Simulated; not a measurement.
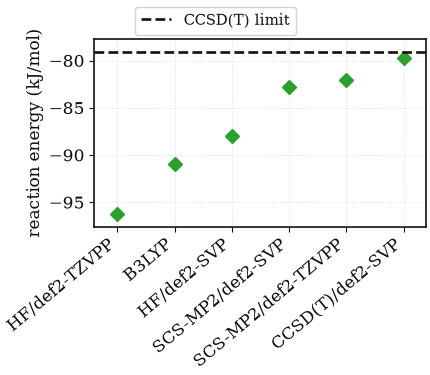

Electronic reaction energy of InSiNH₆ (N[SiH2][InH2]) + HF (F) → InSiH₄F (F[SiH2][InH2]) + NH₃ (N) (SMILES in brackets) at several levels (functionals in def2-TZVPP unless a basis is named), isolated molecules at PBE0-D4 triple-zeta geometries, minima by their frequencies, no zero-point or thermal terms. The line is frozen-core CCSD(T) at the basis limit (MP2 extrapolated from triple and quadruple zeta, plus CCSD(T) less MP2 in a smaller set). The distance of HF/def2-SVP, SCS-MP2/def2-SVP, SCS-MP2/def2-TZVPP and CCSD(T)/def2-SVP to the limit includes basis error. Core potentials past Kr.

> What range do the values span, the line included?

From −96.2 kJ/mol (HF/def2-TZVPP) to −79.1 kJ/mol (CCSD(T) limit).

> Give the values.

| level | kJ/mol | less CCSD(T) limit |
| --- | --- | --- |
| HF/def2-TZVPP | −96.2 | −17.1 |
| B3LYP | −91.0 | −11.9 |
| HF/def2-SVP | −87.9 | −8.8 |
| SCS-MP2/def2-SVP | −82.8 | −3.7 |
| SCS-MP2/def2-TZVPP | −82.0 | −2.9 |
| CCSD(T)/def2-SVP | −79.7 | −0.6 |
| CCSD(T) limit | −79.1 | 0.0 |

Known limits of this run: outer-core shells are correlated without core-valence functions, which makes the correlated values less sure; spin-orbit coupling is left out, and with In it can shift these values.
